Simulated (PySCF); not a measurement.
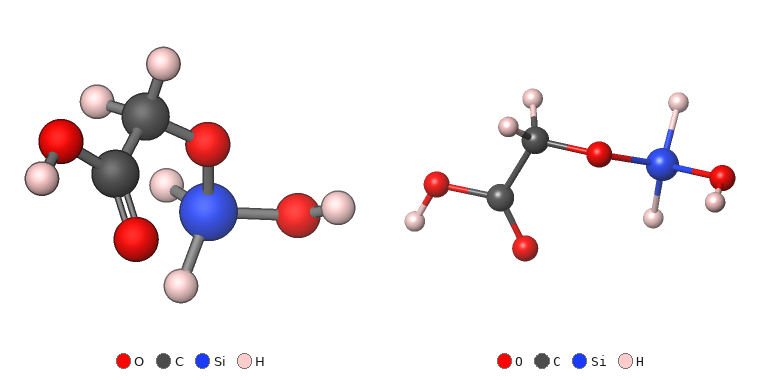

Two views of one molecule.

The geometry was computed by an optimisation with GFN2-xTB. No frequency run is at hand to confirm it as a minimum.

Description:

The molecule is C2H6O4Si. Its SMILES string is `O=C(O)CO[SiH2]O`. It has no ring. Among its groups: carboxylic acid, Si–H bond, Si–O bond. The point group is C1. Coordination: 1 C trigonal planar; 3 O bent; 1 C tetrahedral; 1 Si tetrahedral.

More results for the same structure follow; atom numbers are the same in all pictures, views and colours differ.

**Shape**

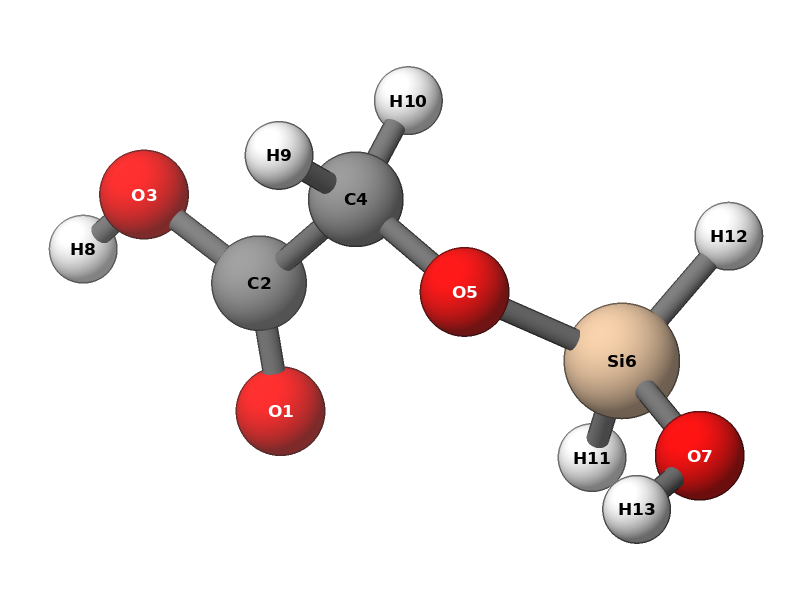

Atoms carry their numbers in the input. No frequency run is at hand to confirm it as a minimum.

List the bonds and their lengths.

| bond | length (Å) | order |
| --- | --- | --- |
| O1–C2 | 1.197 | double |
| C2–O3 | 1.339 | single |
| C2–C4 | 1.517 | single |
| O3–H8 | 0.972 | single |
| C4–O5 | 1.377 | single |
| C4–H9 | 1.096 | single |
| C4–H10 | 1.099 | single |
| O5–Si6 | 1.637 | single |
| Si6–O7 | 1.616 | single |
| Si6–H11 | 1.456 | single |
| Si6–H12 | 1.460 | single |
| O7–H13 | 0.954 | single |

**Spin–spin coupling**

No frequency run is at hand to confirm it as a minimum. Method: B3LYP/pcJ-1 indirect spin-spin coupling, non-relativistic, gas phase (PySCF 2.14.0). Isotopes: 13C, 1H, 17O, 29Si.

Give the spin–spin coupling constants of these pairs, with the number of bonds between them: O5/Si6, Si6/H12, Si6/H11, Si6/O7, Si6/H10, Si6/H9.

```json
{"pair": "O5, Si6", "bonds apart": "1", "J (Hz)": "−23.7"}
{"pair": "Si6, H12", "bonds apart": "1", "J (Hz)": "−244.8"}
{"pair": "Si6, H11", "bonds apart": "1", "J (Hz)": "−270.6"}
{"pair": "Si6, O7", "bonds apart": "1", "J (Hz)": "−21.6"}
{"pair": "Si6, H10", "bonds apart": "3", "J (Hz)": "−2.4"}
{"pair": "Si6, H9", "bonds apart": "3", "J (Hz)": "−11.4"}
```

**Dipole moment**

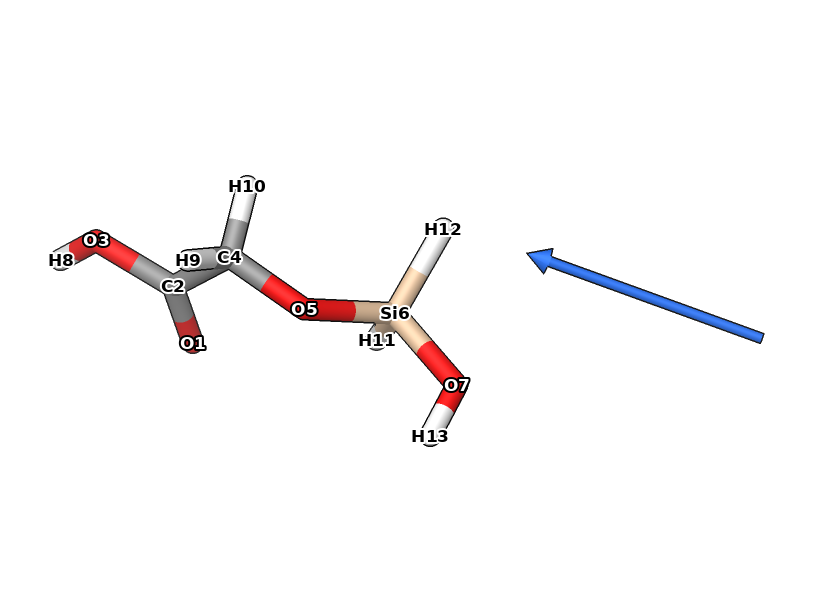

The arrow beside the molecule shows the direction of the dipole moment, from the negative to the positive end (its length means nothing). No frequency run is at hand to confirm it as a minimum. Method: B3LYP/pcJ-1, gas phase (PySCF 2.14.0).

Estimate the dipole moment.

Answer. 2.75 D; it points from the side of O7 to the side of H8 (the outermost atoms at the two ends).

**Quadrupole coupling**

No frequency run is at hand to confirm it as a minimum. Electric field gradients from the ground-state density, B3LYP/pcJ-1 (PySCF 2.14.0), non-relativistic apart from any core potentials.

Give the largest field-gradient component, the quadrupole coupling constant and the asymmetry for 17O at O1 (Q = −25.6 mb), 17O at O3 (Q = −25.6 mb), 17O at O5 (Q = −25.6 mb), 17O at O7 (Q = −25.6 mb), 2H at H8 (Q = 2.86 mb), 2H at H9 (Q = 2.86 mb).

| atom | V_zz (a.u.) | e²qQ/h (MHz) | η |
| --- | --- | --- | --- |
| O1 | −1.566 | 9.42 | 0.22 |
| O3 | 1.644 | −9.89 | 0.45 |
| O5 | 1.749 | −10.52 | 0.40 |
| O7 | 1.552 | −9.33 | 0.47 |
| H8 | 0.416 | 0.280 | 0.10 |
| H9 | 0.276 | 0.186 | 0.06 |

The geometry is semi-empirical. Around Si such bond lengths and angles can be off by a tenth of an ångström or more and by several degrees, and values that hang on the shape move with them.

Run time: the B3LYP/pcJ-1 indirect spin-spin coupling run behind this (13 atoms in its input) took 81 s (wall time) on one thread of Arm Neoverse N1, with a peak memory of 0.98 GiB. The host was shared, so the time is rough.
